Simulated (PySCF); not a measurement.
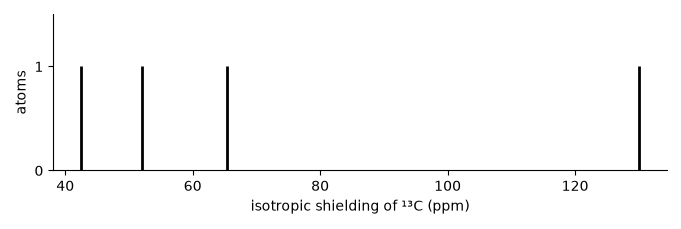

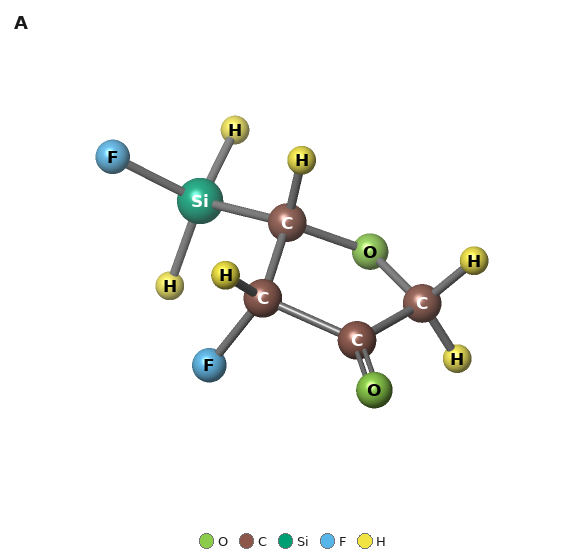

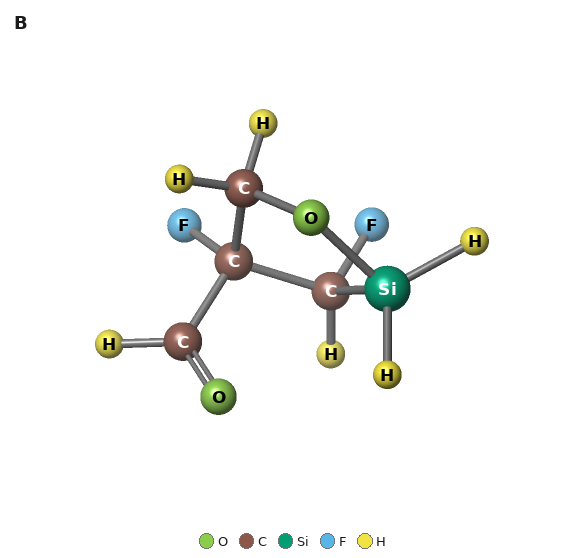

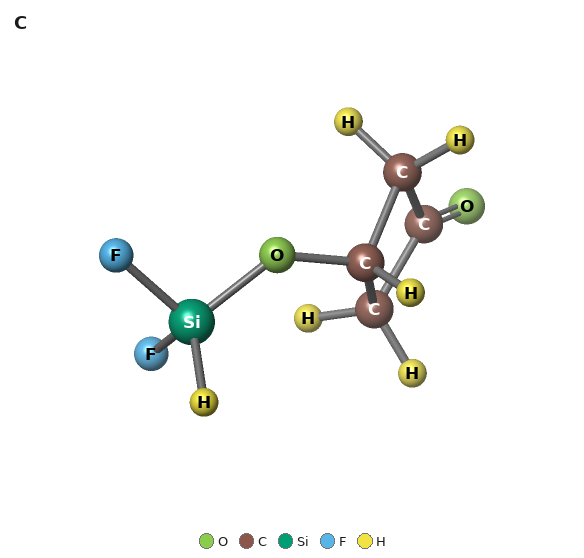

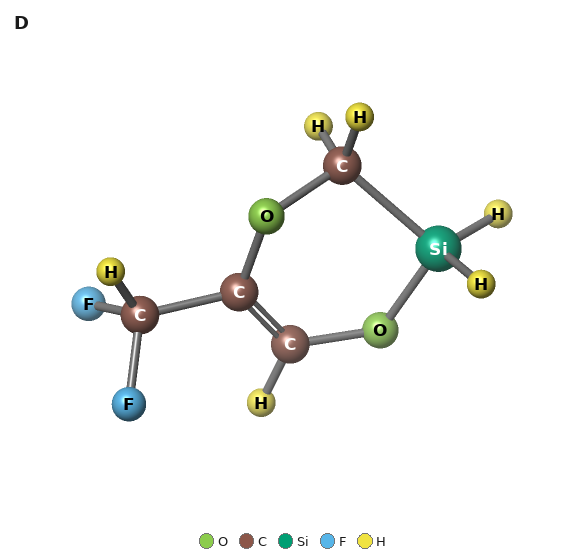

The sticks are computed shieldings of one of the molecules, for one fixed geometry (GFN2-xTB) with near-equal lines merged to their mean. Low shielding means a high chemical shift. Method: GIAO PBE0/pcSseg-1 NMR shielding, non-relativistic, gas phase (PySCF 2.14.0).

Which molecule gives this pattern?

D, `FC(F)C1=CO[SiH2]CO1`. Its 4 C atoms give lines at 42.5, 52.0, 65.3, 130.0 ppm.

The geometry is semi-empirical. Around Si such bond lengths and angles can be off by a tenth of an ångström or more and by several degrees, and values that hang on the shape move with them.

Time and hardware: 4 timed runs behind this (PBE0/pcSseg-1 NMR shielding; inputs of 15 atoms) needed 57 to 71 s of wall time each, on one thread of Arm Neoverse N1. The hosts were shared with other jobs.
